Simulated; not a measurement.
# From PBEsol to G0W0: AlGaN2 (heterobilayer), part 2 of 2

Wanted: the fundamental gap of AlGaN2 (heterobilayer) with a many-body correction, and what it costs.

PBEsol, then G0W0 on it, plane waves, PAW. Known limits of the many-body steps: not at the basis limit; coarse mesh for a sheet; no spin-orbit coupling.

So far. Step 2 (Bands along the symmetry lines): The gap is indirect, with the least direct gap 0.33 eV higher. Step 3 (G0W0 on the 6×6×1 mesh): The gap on the mesh goes from 2.04 eV to 3.79 eV, a correction of +1.75 eV. Between the two edge states, bare exchange in place of the xc potential would open the gap by 7.62 eV, and correlation takes back 5.87 eV.

**3. G0W0 on the 6×6×1 mesh (continued)**

Level of this step: G0W0 on PBEsol, plane waves, PAW; PAW set soft_1.

Limits: finite bands, cutoff and mesh; coarse mesh for a sheet; no spin-orbit coupling. v1 is the top filled band, c1 the lowest empty one. Levels before and after the correction, in eV, zero at the valence-band top of each column:

|  | conduction bottom | valence top |
| --- | --- | --- |
| Kohn-Sham | 2.04 | 0.00 |
| G0W0 | 3.79 | 0.00 |

|  | level | occupation | energy (eV) |
| --- | --- | --- | --- |
| Kohn-Sham | Γ v2-v1 | 2 | -0.325 |
| Kohn-Sham | Γ c1 | 0 | 2.039 |
| Kohn-Sham | Γ c2 | 0 | 3.389 |
| Kohn-Sham | (0.333 0.333 0) v2 | 2 | -0.382 |
| Kohn-Sham | (0.333 0.333 0) v1 | 2 | 0.000 |
| Kohn-Sham | (0.333 0.333 0) c1 | 0 | 4.310 |
| Kohn-Sham | (0.333 0.333 0) c2 | 0 | 6.218 |
| G0W0 | Γ v2-v1 | 2 | -0.314 |
| G0W0 | Γ c1 | 0 | 3.789 |
| G0W0 | Γ c2 | 0 | 5.264 |
| G0W0 | (0.333 0.333 0) v2 | 2 | -0.472 |
| G0W0 | (0.333 0.333 0) v1 | 2 | 0.000 |
| G0W0 | (0.333 0.333 0) c1 | 0 | 6.050 |
| G0W0 | (0.333 0.333 0) c2 | 0 | 8.085 |

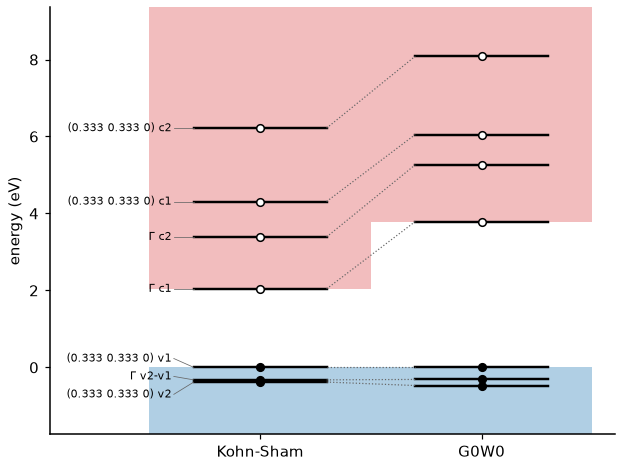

Levels before and after the correction. Shaded: valence and conduction bands. Filled marks are occupied levels, open marks empty ones.

How the two edges are built up, in eV (the quasiparticle level is the starting level plus Σx plus Σc less Vxc):

| run | edge | start | Σx | Σc | Vxc | Z | QP |
| --- | --- | --- | --- | --- | --- | --- | --- |
| G0W0 | valence top | -5.26 | -20.68 | 2.99 | -16.81 | 0.74 | -6.13 |
| G0W0 | conduction bottom | -3.22 | -7.86 | -2.87 | -11.61 | 0.81 | -2.34 |

**4. Spin-orbit coupling**

Spin-orbit coupling can split or shift the edges; a non-collinear run measures by how much.

This step: DFT, PBEsol with spin-orbit coupling, plane waves, PAW; PAW set soft_1.

File input.yaml:

```yaml
crystal:
  lattice:
    - [3.1433178892, 0.0, 0.0]
    - [-1.5716589446, 2.7221931442, 0.0]
    - [0.0, 0.0, 30.9]
  atoms:
    - { symbol: Ga, position: [0.3333333333, 0.6666666667, 0.4384455053] }
    - { symbol: "N", position: [0.6666666667, 0.3333333333, 0.4377998544] }
    - { symbol: Al, position: [0.3333333333, 0.6666666667, 0.5618777573] }
    - { symbol: "N", position: [0.6666666667, 0.3333333333, 0.5622001456] }
  periodic: [true, true, false]
kpoints:
  mp_grid: { grid: [9, 9, 1] }
  band_path:
    path: [[0.0, 0.0, 0.0], [0.5, 0.0, 0.0], [0.3333333333, 0.3333333333, 0.0]]
    npoints: 1
hamiltonian:
  xc: pbesol
  pseudopotentials: { kind: paw_fr, paw: { folder: soft_1 }, xc_functional: pbe }
scf:
  occupations: { method: fixed }
  n_extra_bands: 10
magnetization:
  noncollinear: true
  spin_orbit: true
output:
  eigenvalues: true
```

Started as:

```
$ dft run input.yaml --threads 8 --pin off --max-ram 17510MiB --backend cpu --events-out ev --progress --plain --runs-dir out
```

Numbers of over 12 decimals in the logs are rounded to 6 here.

Output:

```text
[...]
non-collinear run that drives no moment, with spin-orbit: no starting moment large enough to seed its density (crystal.atoms[].spin), no starting occupations that ask for one, no magnetisation constraint and no magnetic field, so the semilocal B_xc is pinned to zero
Crystal: 4 atoms, lattice volume = 264.403 Å³
Basis set: ecut = 420 eV, 5119 PW (Γ)
Bands: 36, of which v1, the nominal top of the filled ones, is band 26 counted from 1 (25 counted from 0)
Symmetry: 6 space group operations + 6 with time reversal
[...]
k-points: 12 of 81 (time reversal used)
Projection manifold: j_resolved (fully-relativistic pseudo-atomic orbitals)
[...]
SCF iter   1: F=—  HF=-5032.863604 eV  |F-HF|=—  |Δ(HF+E_count)|=         —  Δρ=7.66e-2  dr2=2.09e1  dr2_m=0.00e0 (ungated)  ethr=3.10e-3  |M|=0.00e0 ∫|m|=0.00e0 μB  |m|>n=0.0e0 m-floor=0.0e0 τ_xc=0.0e0  β_m=0.30  ⟨swp⟩=7.2  Hψ=2445  notcnv=0  defer=64
[...]
spin=Noncollinear: Resta preconditioning applied to the charge; magnetization (m_x, m_y, m_z) channels mix plain (no charge-response kernel on spin).
SCF iter   2: F=—  HF=-5027.261984 eV  |F-HF|=—  |Δ(HF+E_count)|=    5.60e0  Δρ=2.35e-2  dr2=1.77e0  dr2_m=0.00e0 (ungated)  ethr=3.10e-3  |M|=0.00e0 ∫|m|=0.00e0 μB  |m|>n=0.0e0 m-floor=0.0e0 τ_xc=0.0e0  β_m=0.35  ⟨swp⟩=4.9  Hψ=1252  notcnv=0  defer=71
[...]
SCF iter  10: F=-5026.777822 eV  HF=-5026.777822 eV  |F-HF|=2.23e-8  |Δ(HF+E_count)|=   8.94e-8  Δρ=3.65e-6  dr2=3.19e-8  dr2_m=0.00e0 (ungated)  ethr=3.85e-10  |M|=0.00e0 ∫|m|=0.00e0 μB  |m|>n=0.0e0 m-floor=0.0e0 τ_xc=0.0e0  ⟨swp⟩=4.0  Hψ=1402  notcnv=0
SCF 1 converged in 10 iterations: F = -5026.777822 eV  dr2 = 3.19e-8
[...]
SCF converged after 10 iterations
Magnetization: |M| = 0.0000 μB,  M = (+0.0000, +0.0000, +0.0000) μB
Absolute magnetization: 0.0000 μB (∫|m|)
  site 0: m = (+0.0000, +0.0000, +0.0000) μB, |m| = 0.0000 μB  (R = 0.75 Å)
  site 1: m = (+0.0000, +0.0000, +0.0000) μB, |m| = 0.0000 μB  (R = 0.75 Å)
  site 2: m = (+0.0000, +0.0000, +0.0000) μB, |m| = 0.0000 μB  (R = 0.75 Å)
  site 3: m = (+0.0000, +0.0000, +0.0000) μB, |m| = 0.0000 μB  (R = 0.75 Å)
Free energy (F): -5026.777822 eV
[...]
Internal energy: -5026.777822 eV  (E = F + TS)
E sigma→0 (E₀):  -5026.777822 eV
Fermi energy:    -5.259523 eV
[...]
--- Band table (eV; the first three rows and the last of 12) ---
  k-point 0: bands = [... 22 lower, -5.5950, -5.5950, -5.5858, -5.5858, -3.2211, -3.2211, -1.8706 (-1.8706°), -1.8706 (-1.8706°), ... 6 higher]
  k-point 1: bands = [... 22 lower, -6.2898, -6.2898, -5.8617, -5.8615, -2.6052, -2.6051, -1.3839 (-1.3839°), -1.3833 (-1.3833°), ... 6 higher]
  k-point 2: bands = [... 22 lower, -6.5276, -6.5276, -6.4833, -6.4831, -1.6523, -1.6507, -0.5597 (-0.5597°), -0.5561 (-0.5561°), ... 6 higher]
  k-point 11: bands = [... 22 lower, -5.6452, -5.6412, -5.2638, -5.2595, -0.9515, -0.9504, 0.9575, 0.9586, ... 6 higher]
  ° read free of the cell's end (the report's vacuum.weakly_bound_levels)
  °? not known for the slab's own: over its row's bound_up_to_ev there, or no deeper under its free states than its continued_xc_part_ev in size
```

Wall time 8.7 s (8 threads of Arm Neoverse V1, shared host); peak memory 1.7 GiB; 64 s of CPU time.

This step gave:

```yaml
gap: 2.038 eV
valence_top_at: K
conduction_bottom_at: Γ
least_direct_gap: 2.365 eV
cell_height: 30.90 Å
thickness_between_outer_atoms: 3.844 Å
ionisation_potential_top_face: 5.255 eV
electron_affinity_top_face: 3.217 eV
```

The gap is that of PBEsol.

With spin-orbit coupling the PBEsol gap goes from 2.040 eV to 2.038 eV, a change of −0.002 eV, read at the same corners and edge points and on the mesh. Added to the G0W0 gap, 3.789 eV, it gives 3.788 eV.

**5. Outcome**

```json
{
  "PBEsol gap": "2.04 eV, indirect",
  "G0W0 gap on the mesh": "3.79 eV, from k = (0.333, 0.333, 0.000) to k = Γ",
  "with the spin-orbit change": "3.79 eV",
  "GW settings": "6×6×1 mesh, 389 empty bands, screening to 75 eV, PAW set soft_1 files",
  "known limits": "not at the basis limit; coarse mesh for a sheet"
}
```

**Reading.** The correction moves the gap on the mesh from 2.04 eV to 3.79 eV (+1.75 eV): the valence edge shifts by −0.87 eV and the conduction edge by +0.88 eV on the run's own scale; in a sheet such absolute shifts are far from their band limit. Z is 0.74 and 0.81 at the edges, as usual for well-defined quasiparticles. The GW step took 82 s, about 31 times the 2.6 s of the PBEsol step. The run is at finite bands, cutoff and mesh; with a second rung (170 bands and 41 eV gave 3.60 eV, 402 bands and 75 eV 3.79 eV), a line in one over the bands estimates the limit at 3.93 eV on this mesh. The mesh in the plane is coarse for a sheet; gap and any exciton binding can still move on denser ones.

[Paths, hosts, dates, memory and timing lines, banners, echoed tables and standing remarks are left out of the program output.]

[Logs are printed without paths, hosts, clocks, repeated set-up lines and the standing remarks that a program may print on its own settings, such as how far it seeks lower states.]

[Runs of the session that timed out or met a known fault of the program may be left out.]

[Cells called generated may have been cut or substituted from an entry of the Crystallography Open Database or the Materials Project.]

[Hosts, paths, dates, database ids (printed as entryN), source tags and the programs' standing remarks are cut or masked in the printed files.]
